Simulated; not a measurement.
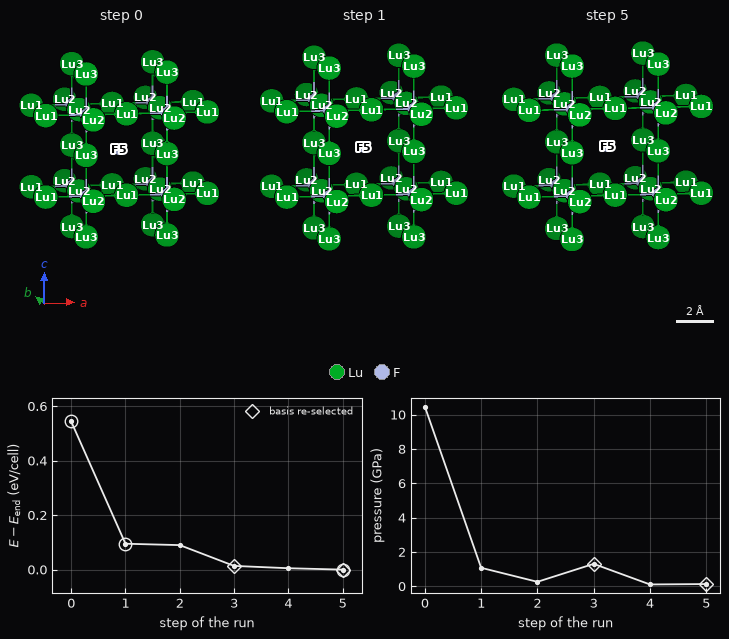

Frames of a relaxation of a crystal of Lu₃F₂ (a generated structure, set up in Pm-3m) (coarse preliminary run), marked on the history of the run. Style: ball-and-stick. Shown: the cell of the calculation, slightly off an axis.

Method: DFT PBE, scalar-relativistic, plane waves, PAW. Set-up: plane-wave cutoff 420 eV; k-point mesh 4 × 4 × 4; occupations gaussian; smearing width 0.1 eV; no spin polarisation; cell and atoms relaxed; force threshold 0.04 eV/Å; at most 70 steps.

Q: Describe the path.

A: The atoms keep their places relative to the cell (all moves are under 0.005 Å). The volume changes by +20.8 %, with a = b = c 4.549 → 4.845 Å (+6.5 %). Near-neighbour distances that change, for instance: Lu–Lu 3.217 → 3.426 Å, F–Lu 2.275 → 2.423 Å. The space group stays Pm-3m (No. 221). After 3 accepted moves (5 points after the start) the energy has fallen by 0.544 eV per cell of the calculation. All forces vanish by symmetry, so only the cell relaxes. The pressure goes from 10.47 to 0.13 GPa. At 2 points the geometry stayed and the basis and grid were re-selected for the new cell (energy shift of 76.3 meV per cell of the calculation at most each time). Cost: 73 s on 1 thread of Intel(R) Xeon(R) Processor @ 2.50GHz (Skylake/Cascade Lake) (shared host), peak memory 0.42 GiB. Energy changes below include the shifts from bases selected anew. From step 0 to 1: volume +15.3 %, energy −0.449 eV per cell of the calculation. From step 1 to 5: volume +4.8 %, energy −95.0 meV per cell of the calculation.

| step | E − E(0), meV/atom | pressure, GPa | volume, Å³/atom | note |
| --- | --- | --- | --- | --- |
| 0 | 0.00 | 10.47 | 18.830 |  |
| 1 | -89.80 | 1.08 | 21.720 |  |
| 2 | -90.80 | 0.26 | 22.109 |  |
| 3 | -106.07 | 1.31 | 22.109 | same geometry, new basis |
| 4 | -107.78 | 0.11 | 22.752 |  |
| 5 | -108.81 | 0.13 | 22.752 | same geometry, new basis |
